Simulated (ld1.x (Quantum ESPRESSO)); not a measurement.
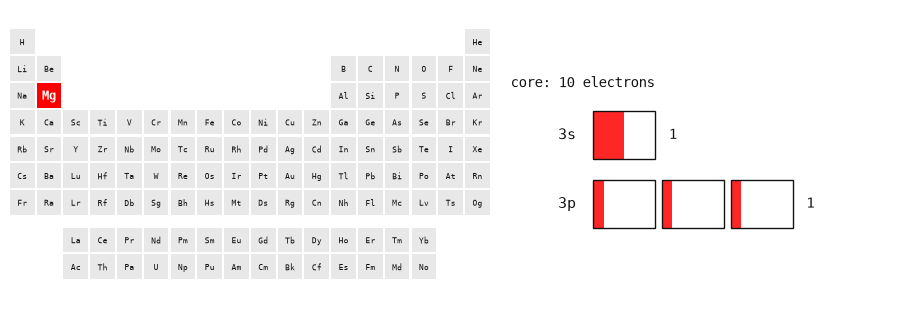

**Figure 1.** Left, the place of magnesium in the periodic table; right, the valence shells of the reference configuration: a box for each of the 2l + 1 orbitals, shaded by the share of the shell that is filled, with the electron count at the right.

## Pseudopotential generation for Mg

- system: magnesium (Mg, Z = 12), core [Ne], reference valence 3s1 3p1, valence charge 2.
- method: TM potential, PBE, scalar-relativistic, made with ld1.x (Quantum ESPRESSO) 7.5

### The input
```
 &input
   title='Mg', zed=12., rel=1, dft='PBE', iswitch=3,
   config='[Ne] 3s1 3p1 3d-2',
   nld=3, rlderiv=3.60, eminld=-2.0, emaxld=5.0, deld=0.02
 /
 &inputp
   pseudotype=2, tm=.true., lloc=-2, rcloc=2.25,
   nlcc=.true.,
   file_pseudopw='Mg.UPF', file_wfcaegen='ae.wfc', file_wfcncgen='nc.wfc', file_beta='beta', file_chi='chi'
 /
3
3S  1  0   1.00   0.00  1.85  1.85  0.0
3P  2  1   1.00   0.00  3.30  3.30  0.0
3D  3  2  -2.00  -0.10  3.26  3.26  0.0
 &test
   configts(1)='3s1 3p1'
 /
```

### Input of the test run
```
 &input
   title='Mg', zed=12., rel=1, dft='PBE', iswitch=2,
   config='[Ne] 3s1 3p1 3d-2'
 /
 &test
   file_pseudo='Mg.UPF', nconf=6,
   configts(1)='3s1 3p1',
   configts(2)='3s2 3p0',
   configts(3)='3s1 3p0',
   configts(4)='3s1.5 3p0',
   configts(5)='3s0 3p2',
   configts(6)='3s0 3p1'
 /
```

Launched with:
```bash
ld1.x < Mg.in > Mg.out
```

### Output
```
     Program LD1 v.7.5
     --------------------------- All-electron run ----------------------------

     Mg
     scalar relativistic calculation

     atomic number is 12.00
     dft =PBE   lsd =0 sic =0 latt =0  beta=0.20 tr2=1.0E-14
     Exchange-correlation= PBE
                           (   1   4   3   4   0   0   0)
     mesh =1129 r(mesh) = 100.99726 a.u. xmin = -7.00 dx = 0.01250
     1 Ry =  13.60569312 eV, c = 137.03599908

     n l     nl                  e(Ry)          e(Ha)          e(eV)
     1 0     1S 1( 2.00)       -92.7382       -46.3691     -1261.7677
     2 0     2S 1( 2.00)        -6.0210        -3.0105       -81.9200
     2 1     2P 1( 6.00)        -3.5776        -1.7888       -48.6760
     3 0     3S 1( 1.00)        -0.4168        -0.2084        -5.6712
     3 1     3P 1( 1.00)        -0.1522        -0.0761        -2.0707

     final scf error:  7.5E-15 reached in  38 iterations

     Etot =    -400.304013 Ry,    -200.152006 Ha,   -5446.413551 eV

     Ekin =     400.771692 Ry,     200.385846 Ha,    5452.776659 eV
     Encl =    -958.681404 Ry,    -479.340702 Ha,  -13043.524992 eV
     Eh   =     190.176780 Ry,      95.088390 Ha,    2587.486911 eV
     Exc  =     -32.571081 Ry,     -16.285540 Ha,    -443.152129 eV

     normalization and overlap integrals

     s(1S/1S) =  1.000000  <r> =   0.1306  <r2> =    0.0230  r(max) =   0.0854
     s(2S/2S) =  1.000000  <r> =   0.6968  <r2> =    0.5847  r(max) =   0.5434
     s(2P/2P) =  1.000000  <r> =   0.6883  <r2> =    0.6086  r(max) =   0.4796
     s(3S/3S) =  1.000000  <r> =   3.0569  <r2> =   10.9322  r(max) =   2.4970
     s(3P/3P) =  1.000000  <r> =   4.2693  <r2> =   21.8067  r(max) =   3.3287

     ------------------------ End of All-electron run ------------------------

     --------------------- Generating NC pseudopotential ---------------------

      Generating local potential from pseudized AE potential:
      Matching radius rcloc =   2.2500
      Enforcing V''(0)=0 (lloc=-2)

      Local pseudo, rcloc= 2.259 Estimated cut-off energy=     4.40 Ry

      Computing core charge for nlcc:

       r > 1.63 : true rho core
       r < 1.63 : rho core = a sin(br)/r    a=   0.85  b=   1.68

      Integrated core pseudo-charge :   1.03

      Wfc   3S  rcut= 1.850  Using Troullier-Martins method

      Wfc   3P  rcut= 3.287  Using Troullier-Martins method

      Wfc   3D  rcut= 3.287  Using Troullier-Martins method

     ------------------- End of pseudopotential generation -------------------

     --------------------------- All-electron run ----------------------------

     Mg
     scalar relativistic calculation

     atomic number is 12.00
     dft =PBE   lsd =0 sic =0 latt =0  beta=0.20 tr2=1.0E-14
     Exchange-correlation= PBE
                           (   1   4   3   4   0   0   0)
     mesh =1129 r(mesh) = 100.99726 a.u. xmin = -7.00 dx = 0.01250
     1 Ry =  13.60569312 eV, c = 137.03599908

     n l     nl                  e(Ry)          e(Ha)          e(eV)
     1 0     1S 1( 2.00)       -92.7382       -46.3691     -1261.7677
     2 0     2S 1( 2.00)        -6.0210        -3.0105       -81.9200
     2 1     2P 1( 6.00)        -3.5776        -1.7888       -48.6760
     3 0     3S 1( 1.00)        -0.4168        -0.2084        -5.6712
     3 1     3P 1( 1.00)        -0.1522        -0.0761        -2.0707

     final scf error:  7.5E-15 reached in  38 iterations

     Etot =    -400.304013 Ry,    -200.152006 Ha,   -5446.413551 eV

     Ekin =     400.771692 Ry,     200.385846 Ha,    5452.776659 eV
     Encl =    -958.681404 Ry,    -479.340702 Ha,  -13043.524992 eV
     Eh   =     190.176780 Ry,      95.088390 Ha,    2587.486911 eV
     Exc  =     -32.571081 Ry,     -16.285540 Ha,    -443.152129 eV

     normalization and overlap integrals

     s(1S/1S) =  1.000000  <r> =   0.1306  <r2> =    0.0230  r(max) =   0.0854
     s(2S/2S) =  1.000000  <r> =   0.6968  <r2> =    0.5847  r(max) =   0.5434
     s(2P/2P) =  1.000000  <r> =   0.6883  <r2> =    0.6086  r(max) =   0.4796
     s(3S/3S) =  1.000000  <r> =   3.0569  <r2> =   10.9322  r(max) =   2.4970
     s(3P/3P) =  1.000000  <r> =   4.2693  <r2> =   21.8067  r(max) =   3.3287

     ------------------------ End of All-electron run ------------------------

     Computing logarithmic derivative in   3.61056
     Computing logarithmic derivative in   3.61056
     Computing the partial wave expansion
     R is outside the sphere for l=    0 j= 0.00
     R is outside the sphere for l=    1 j= 0.00
     R is outside the sphere for l=    2 j= 0.00

     ---------------------- Testing the pseudopotential ----------------------

     Mg
     scalar relativistic calculation

     atomic number is 12.00   valence charge is  2.00
     dft =PBE   lsd =0 sic =0 latt =0  beta=0.20 tr2=1.0E-14
     mesh =1129 r(mesh) = 100.99726 xmin = -7.00 dx = 0.01250

     n l     nl             e AE (Ry)        e PS (Ry)    De AE-PS (Ry)
     1 0     3S   1( 1.00)       -0.41683       -0.41683       -0.00000
     2 1     3P   1( 1.00)       -0.15220       -0.15220       -0.00000

     eps = 4.5E-15  iter =  3

     Etot =    -400.304013 Ry,    -200.152006 Ha,   -5446.413551 eV
     Etotps =    -2.098758 Ry,      -1.049379 Ha,     -28.555064 eV

     Ekin =       0.576455 Ry,       0.288227 Ha,       7.843069 eV
     Encl =      -2.507563 Ry,      -1.253782 Ha,     -34.117134 eV
     Ehrt =       0.996364 Ry,       0.498182 Ha,      13.556223 eV
     Ecxc =      -1.300087 Ry,      -0.650043 Ha,     -17.688581 eV
     (Ecc =      -0.668941 Ry,      -0.334471 Ha,      -9.101412 eV)
     Epseu=       0.136072 Ry,       0.068036 Ha,       1.851359 eV

     ---------------------- End of pseudopotential test ----------------------
```

### Output of the test run (extracts)
```
     ---------------------- Testing the pseudopotential ----------------------

     Mg
     scalar relativistic calculation

     atomic number is 12.00   valence charge is  2.00
     dft =PBE   lsd =0 sic =0 latt =0  beta=0.20 tr2=1.0E-14
     mesh =1129 r(mesh) = 100.99726 xmin = -7.00 dx = 0.01250

     n l     nl             e AE (Ry)        e PS (Ry)    De AE-PS (Ry)
     1 0     3S   1( 1.00)       -0.41683       -0.41683       -0.00000
     2 1     3P   1( 1.00)       -0.15220       -0.15220       -0.00000

     eps = 8.3E-15  iter =  3

     Etot =    -400.304013 Ry,    -200.152006 Ha,   -5446.413551 eV
     Etotps =    -2.098758 Ry,      -1.049379 Ha,     -28.555061 eV

     Ekin =       0.576455 Ry,       0.288228 Ha,       7.843072 eV
     Encl =      -2.507563 Ry,      -1.253782 Ha,     -34.117134 eV
     Ehrt =       0.996364 Ry,       0.498182 Ha,      13.556223 eV
     Ecxc =      -1.300087 Ry,      -0.650043 Ha,     -17.688581 eV
     (Ecc =      -0.668941 Ry,      -0.334471 Ha,      -9.101412 eV)
     Epseu=       0.136072 Ry,       0.068036 Ha,       1.851359 eV

     ---------------------- End of pseudopotential test ----------------------

     ---------------------- Testing the pseudopotential ----------------------

     Mg
     scalar relativistic calculation

     atomic number is 12.00   valence charge is  2.00
     dft =PBE   lsd =0 sic =0 latt =0  beta=0.20 tr2=1.0E-14
     mesh =1129 r(mesh) = 100.99726 xmin = -7.00 dx = 0.01250

     n l     nl             e AE (Ry)        e PS (Ry)    De AE-PS (Ry)
     1 0     3S   1( 2.00)       -0.34584       -0.34638        0.00053
     2 1     3P   1( 0.00)       -0.09776       -0.09785        0.00010

     eps = 4.8E-15  iter =  6

     Etot =    -400.560618 Ry,    -200.280309 Ha,   -5449.904849 eV
     Etotps =    -2.355606 Ry,      -1.177803 Ha,     -32.049658 eV
     dEtot_ae =      -0.256606 Ry
     dEtot_ps =      -0.256848 Ry,   Delta E=       0.000242 Ry

     Ekin =       0.471587 Ry,       0.235793 Ha,       6.416268 eV
     Encl =      -2.772688 Ry,      -1.386344 Ha,     -37.724344 eV
     Ehrt =       1.149003 Ry,       0.574502 Ha,      15.632988 eV
     Ecxc =      -1.399287 Ry,      -0.699643 Ha,     -19.038264 eV
     (Ecc =      -0.668941 Ry,      -0.334471 Ha,      -9.101412 eV)
     Epseu=       0.195778 Ry,       0.097889 Ha,       2.663695 eV

     ---------------------- End of pseudopotential test ----------------------

     ---------------------- Testing the pseudopotential ----------------------

     Mg
     scalar relativistic calculation

     atomic number is 12.00   valence charge is  2.00
     dft =PBE   lsd =0 sic =0 latt =0  beta=0.20 tr2=1.0E-14
     mesh =1129 r(mesh) = 100.99726 xmin = -7.00 dx = 0.01250

     n l     nl             e AE (Ry)        e PS (Ry)    De AE-PS (Ry)
     1 0     3S   1( 1.00)       -0.83627       -0.83556       -0.00071
     2 1     3P   1( 0.00)       -0.51801       -0.51778       -0.00023

     eps = 1.6E-15  iter =  6

     Etot =    -399.975562 Ry,    -199.987781 Ha,   -5441.944747 eV
     Etotps =    -1.770382 Ry,      -0.885191 Ha,     -24.087275 eV
     dEtot_ae =       0.328451 Ry
     dEtot_ps =       0.328376 Ry,   Delta E=       0.000075 Ry

     Ekin =       0.301524 Ry,       0.150762 Ha,       4.102438 eV
     Encl =      -1.499791 Ry,      -0.749895 Ha,     -20.405696 eV
     Ehrt =       0.322078 Ry,       0.161039 Ha,       4.382100 eV
     Ecxc =      -1.034473 Ry,      -0.517236 Ha,     -14.074716 eV
     (Ecc =      -0.668941 Ry,      -0.334471 Ha,      -9.101412 eV)
     Epseu=       0.140279 Ry,       0.070140 Ha,       1.908599 eV

     ---------------------- End of pseudopotential test ----------------------

     ---------------------- Testing the pseudopotential ----------------------

     Mg
     scalar relativistic calculation

     atomic number is 12.00   valence charge is  2.00
     dft =PBE   lsd =0 sic =0 latt =0  beta=0.20 tr2=1.0E-14
     mesh =1129 r(mesh) = 100.99726 xmin = -7.00 dx = 0.01250

     n l     nl             e AE (Ry)        e PS (Ry)    De AE-PS (Ry)
     1 0     3S   1( 1.50)       -0.58208       -0.58235        0.00027
     2 1     3P   1( 0.00)       -0.29702       -0.29716        0.00014

     eps = 5.0E-17  iter =  6

     Etot =    -400.329531 Ry,    -200.164766 Ha,   -5446.760749 eV
     Etotps =    -2.124290 Ry,      -1.062145 Ha,     -28.902434 eV
     dEtot_ae =      -0.025519 Ry
     dEtot_ps =      -0.025531 Ry,   Delta E=       0.000013 Ry

     Ekin =       0.403792 Ry,       0.201896 Ha,       5.493869 eV
     Encl =      -2.169149 Ry,      -1.084575 Ha,     -29.512782 eV
     Ehrt =       0.686856 Ry,       0.343428 Ha,       9.345149 eV
     Ecxc =      -1.221422 Ry,      -0.610711 Ha,     -16.618296 eV
     (Ecc =      -0.668941 Ry,      -0.334471 Ha,      -9.101412 eV)
     Epseu=       0.175634 Ry,       0.087817 Ha,       2.389626 eV

     ---------------------- End of pseudopotential test ----------------------

     ---------------------- Testing the pseudopotential ----------------------

     Mg
     scalar relativistic calculation

     atomic number is 12.00   valence charge is  2.00
     dft =PBE   lsd =0 sic =0 latt =0  beta=0.20 tr2=1.0E-14
     mesh =1129 r(mesh) = 100.99726 xmin = -7.00 dx = 0.01250

     n l     nl             e AE (Ry)        e PS (Ry)    De AE-PS (Ry)
     1 0     3S   1( 0.00)       -0.47341       -0.47255       -0.00086
     2 1     3P   1( 2.00)       -0.19565       -0.19543       -0.00022

     eps = 3.0E-15  iter =  9

     Etot =    -400.032668 Ry,    -200.016334 Ha,   -5442.721724 eV
     Etotps =    -1.827718 Ry,      -0.913859 Ha,     -24.867366 eV
     dEtot_ae =       0.271344 Ry
     dEtot_ps =       0.271041 Ry,   Delta E=       0.000304 Ry

     Ekin =       0.720373 Ry,       0.360187 Ha,       9.801175 eV
     Encl =      -2.278018 Ry,      -1.139009 Ha,     -30.994014 eV
     Ehrt =       0.897245 Ry,       0.448623 Ha,      12.207643 eV
     Ecxc =      -1.228301 Ry,      -0.614151 Ha,     -16.711889 eV
     (Ecc =      -0.668941 Ry,      -0.334471 Ha,      -9.101412 eV)
     Epseu=       0.060983 Ry,       0.030492 Ha,       0.829719 eV

     ---------------------- End of pseudopotential test ----------------------

     ---------------------- Testing the pseudopotential ----------------------

     Mg
     scalar relativistic calculation

     atomic number is 12.00   valence charge is  2.00
     dft =PBE   lsd =0 sic =0 latt =0  beta=0.20 tr2=1.0E-14
     mesh =1129 r(mesh) = 100.99726 xmin = -7.00 dx = 0.01250

     n l     nl             e AE (Ry)        e PS (Ry)    De AE-PS (Ry)
     1 0     3S   1( 0.00)       -0.89735       -0.89488       -0.00247
     2 1     3P   1( 1.00)       -0.57386       -0.57265       -0.00122

     eps = 3.8E-16  iter =  9

     Etot =    -399.654539 Ry,    -199.827269 Ha,   -5437.577007 eV
     Etotps =    -1.450213 Ry,      -0.725107 Ha,     -19.731160 eV
     dEtot_ae =       0.649474 Ry
     dEtot_ps =       0.648545 Ry,   Delta E=       0.000929 Ry

     Ekin =       0.478392 Ry,       0.239196 Ha,       6.508853 eV
     Encl =      -1.282261 Ry,      -0.641130 Ha,     -17.446047 eV
     Ehrt =       0.261242 Ry,       0.130621 Ha,       3.554373 eV
     Ecxc =      -0.953777 Ry,      -0.476889 Ha,     -12.976799 eV
     (Ecc =      -0.668941 Ry,      -0.334471 Ha,      -9.101412 eV)
     Epseu=       0.046191 Ry,       0.023096 Ha,       0.628461 eV

     ---------------------- End of pseudopotential test ----------------------
```

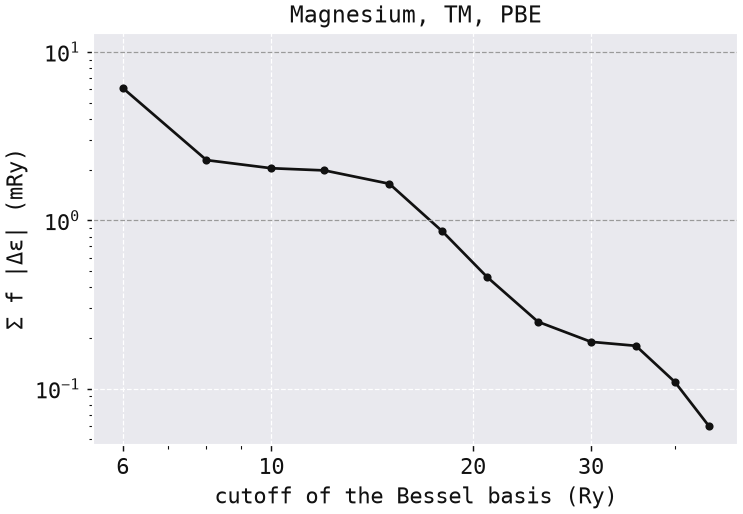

**Figure 2.** The pseudo-atom Hamiltonian at the reference potential is diagonalised in spherical Bessel functions (20 bohr box) up to the cutoff. Curve: occupation-weighted sum of the valence levels' distances from their values at 400 Ry.

- Error at 8 Ry: about 2.3 mRy.
- Cutoffs for 10 and 1 mRy in the occupation-weighted sum of levels: 6 Ry or less and 18 Ry, on the ladder of cutoffs that was run.

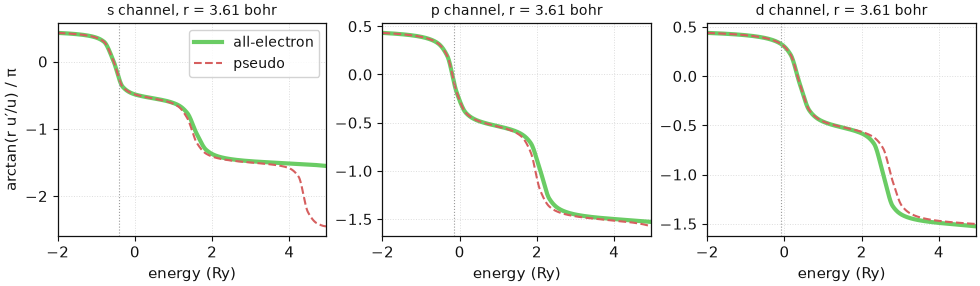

**Figure 3.** Unwrapped phase arctan(r u′/u) in units of π against energy, all-electron (solid) and pseudo (dashed); the pseudo phase is matched to the all-electron one at the reference energy. Here u = r R(r). The dotted line marks the reference energy of the channel.

- Range over which the phases agree within 0.05 rad: s: up to about 1.1 Ry; p: up to about 1.5 Ry; d: up to about 2.0 Ry.
- Ghost states: Going away from the reference energies, the phases part by more than π/2 in: s at about 4.4 Ry (above its reference energy, pseudo phase lower). Such a step is either a state that only one of the two atoms has or an ordinary level shifted in energy. The separate test gives: no ghost state below the valence levels in the s, p, d, f channels.
- Poles, where the radial function vanishes at the test radius: s: all-electron at 0.1 and 3.5 Ry, pseudo at 0.1 and 3.0 Ry; p: all-electron at 0.6 and 4.0 Ry, pseudo at 0.6 and 3.6 Ry; d: all-electron at 1.3 and 4.2 Ry, pseudo at 1.3 and 4.9 Ry.

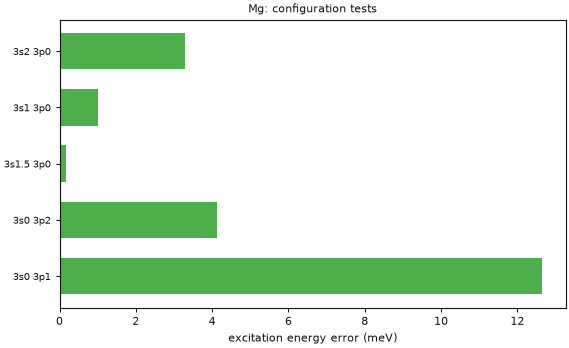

**Figure 4.** Errors, all-electron minus pseudo, of the energies of valence configurations relative to the unpolarised reference 3s1 3p1.

- Worst configuration: 3s0 3p1 (charge +1): the error is +13 meV on an all-electron energy of +8.84 eV relative to the reference, or 0.14 %.
- Configurations within 10 meV and within 50 meV: 4 and 5 of 5.

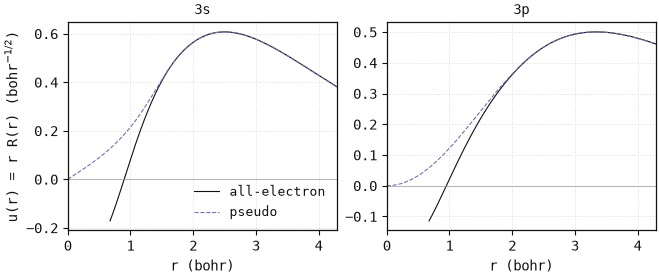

**Figure 5.** All-electron valence functions (solid) with their pseudo partners (dashed). The innermost oscillations of some all-electron curves aren't drawn. Reference configuration 3s1 3p1.

- Matching radii: 3s at 1.85 bohr; 3p at 3.30 bohr. The curves merge smoothly, so the plot gives these only roughly.
- Nodes of the pseudo-waves: 3s has no node; 3p has no node.
- Cutoffs needed: 6 Ry or less (loose) and 18 Ry (tight), as the cutoffs, on a coarse ladder, from which the occupation-weighted sum of valence levels, in a spherical-Bessel basis at the reference potential, stays within 10 and 1 mRy of its value at 400 Ry.

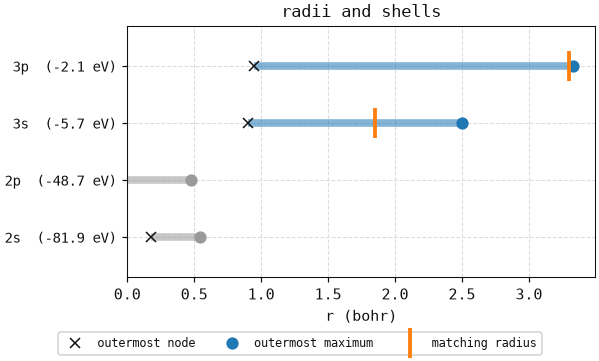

**Figure 6.** Outer shells of the all-electron reference atom: each bar runs from the outermost node (or the nucleus) to the outermost maximum of u(r); the tick is the radius chosen for the pseudo-wave. Shells without a tick have no pseudo-wave of their own. Levels, nodes and maxima are from ld1.x, scalar-relativistic.

- Radii against the shells: 3s: 1.85 bohr, between node and maximum; 3p: 3.30 bohr, between node and maximum.

### Summary

- outcome: generated
- cutoffs needed: 6 Ry or less and 18 Ry (the cutoffs, on a coarse ladder, from which the occupation-weighted sum of valence levels, in a spherical-Bessel basis at the reference potential, stays within 10 and 1 mRy of its value at 400 Ry); ghost states and empty shells don't enter this sum
- ghost test: no ghost state below the valence levels in the s, p, d, f channels (spherical-Bessel basis up to 400 Ry, 20 bohr box)
- largest excitation error: +13 meV (all-electron minus pseudo) for 3s0 3p1, out of 5 test configurations
- range over which the phases arctan(r u′/u) at the test radius agree within 0.05 rad (a looser test near the poles than one of phase shifts): s: up to about 1.1 Ry; p: up to about 1.5 Ry; d: up to about 2.0 Ry
- hardware: 1 CPU thread, shared host
- wall time: 0.71 s
